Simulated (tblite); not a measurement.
## C₂F₄ (charge +1): frequency calculation

System: C₂F₄, charge +1, multiplicity 2, SMILES F[C](F)C(F)=[F+].
Method: GFN2-xTB harmonic vibrations, gas phase (tblite 0.8.0).

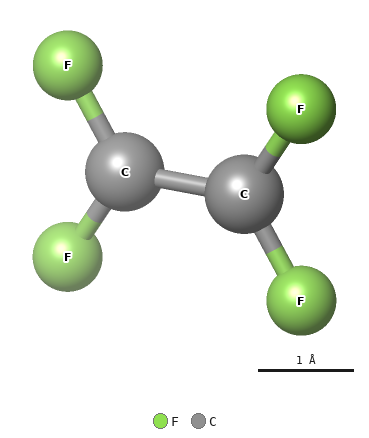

The structure (ball-and-stick view, seen at an oblique angle). Bond lengths as drawn: C–C 1.42 Å and C–F 1.27 Å.

Results in brief

- outcome: converged
- total energy: −613.8323 eV
- zero-point energy: 12.8150 kcal/mol
- hardware: 1 CPU thread, shared host
- peak memory: 0.36 GiB

The input
```
{"job": {"kind": "ir", "xc": "GFN2-xTB", "basis": "xTB"}, "charge": 1, "multiplicity": 2}
F     -1.358612    -0.004706     1.097240
C     -0.706236    -0.030305     0.002238
F     -1.408166    -0.112793    -1.058647
C      0.710532     0.031592    -0.031971
F      1.364971     0.007846    -1.125678
F      1.410001     0.116328     1.030522
```

The first line tells a small driver script what to run in tblite; the rest is the geometry in Å.

Launched with:
```bash
OMP_NUM_THREADS=1 python <driver script> task.json out
```

Log
```
mode    cm-1     km/mol
  1     134.9      0.00
  2     167.8      9.96
  3     365.7      0.01
  4     383.0     47.28
  5     501.0      0.00
  6     525.1     28.61
  7     550.3      0.00
  8     790.3      0.00
  9    1200.7    323.00
 10    1390.9      0.00
 11    1415.1    462.67
 12    1539.5      0.01
ZPE 53.619  H(298)-E 70.595  G(298)-E -22.221 kJ/mol  S 311.31 J/(mol K)
```

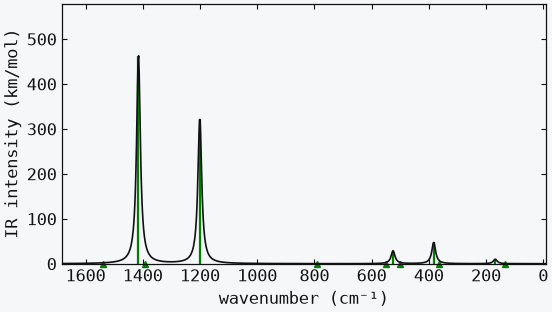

Harmonic infrared spectrum, unscaled: sticks (degenerate modes added up, dark ones marked on the axis) with a Lorentzian envelope of 16 cm⁻¹ full width, scaled to the tallest stick. 12 modes from 135 to 1540 cm⁻¹, none imaginary. The strongest line is at 1415 cm⁻¹ (463 km/mol). All modes, in cm⁻¹ (km/mol): 135 (0.0), 168 (10.0), 366 (0.0), 383 (47), 501 (0.0), 525 (29), 550 (0.0), 790 (0.0), 1201 (323), 1391 (0.0), 1415 (463), 1540 (0.0).

Run time: the GFN2-xTB harmonic vibrations run behind this (6 atoms in its input) took 0.09 s on one thread of Arm Neoverse V2. The machine was shared with other jobs, which can slow a run.
